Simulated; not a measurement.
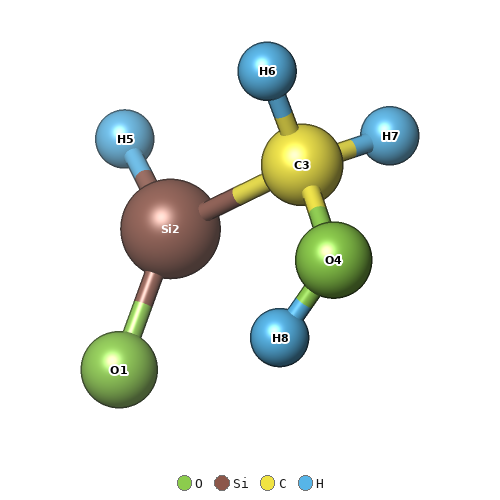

The system is CH₄O₂Si (SMILES O=[SiH]CO) with the probe K+; the picture shows it without the atoms that are moved over the map. The probe is moved over the plane through the molecule's long axis and the normal of its main plane. First axis: x of the probe's K atom. Second axis: z of the probe's K atom. Nothing is relaxed (molecule and probe rigid). The grid has 19 × 17 points. At 80 points there is no value (left out of the scan, as a rule where atoms come close). Energies: kJ/mol, counted from the lowest grid point. Energies and slopes of some neighbouring points disagree (a jump in structure or state, or too coarse a mesh). Level of theory: RKS PBE0-D4/def2-SVP.

Range: x of the probe's K atom from −5.22 to 5.22 Å; z of the probe's K atom from −4.64 to 4.64 Å.

### What will the energy surface look like?

The lowest grid point is at x of the probe's K atom = −4.06 Å, z of the probe's K atom = 0.00 Å [nearest 1 O at 2.52 Å]. The highest grid point, x of the probe's K atom = 1.16 Å, z of the probe's K atom = −2.32 Å [nearest 1 H at 1.87 Å], lies 165 kJ/mol above the lowest.

```
z of the probe's K atom ↓, x of the probe's K atom →  −5.22  −4.06  −2.90  −1.74  −0.58  0.58  1.74  2.90  4.06  5.22
                                                4.64     74     72     71     73     77    77    75    76    78    80
                                                3.48     65     55     50     65     75    73    62    55    65    74
                                                2.32     48     26     38    136      –   160   128    43    42    64
                                                1.16     30      5      –      –      –     –     –     –    28    52
                                                0.00     22      0      –      –      –     –     –     –    21    47
                                               −1.16     30      5      –      –      –     –     –     –    28    52
                                               −2.32     48     26     38    136      –   161   129    43    42    64
                                               −3.48     65     55     49     65     75    73    62    55    65    74
                                               −4.64     74     72     71     73     77    77    75    76    78    80
```

The table holds every second grid line.

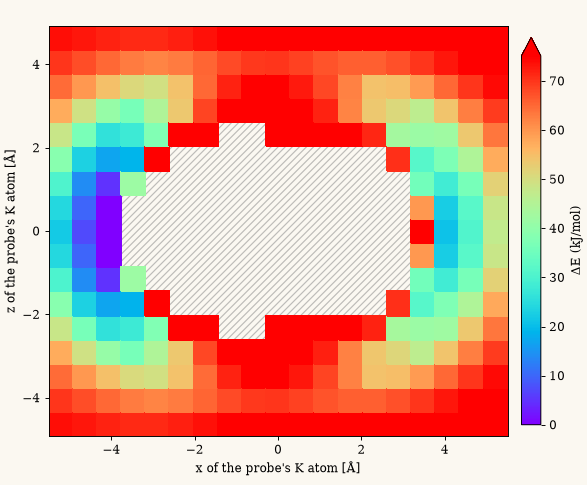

In the figure: one coloured cell a grid point, one colour for all values above the top of the scale, hatched blanks where no value was computed.

Each point was launched as `dft run input.yaml --threads 1 --pin off --max-ram 2560MiB --backend cpu --events-out ev --progress --plain --runs-dir out`. The whole map (243 points run) took 23 min on 1 thread of Arm Neoverse V2, with other jobs on the host.
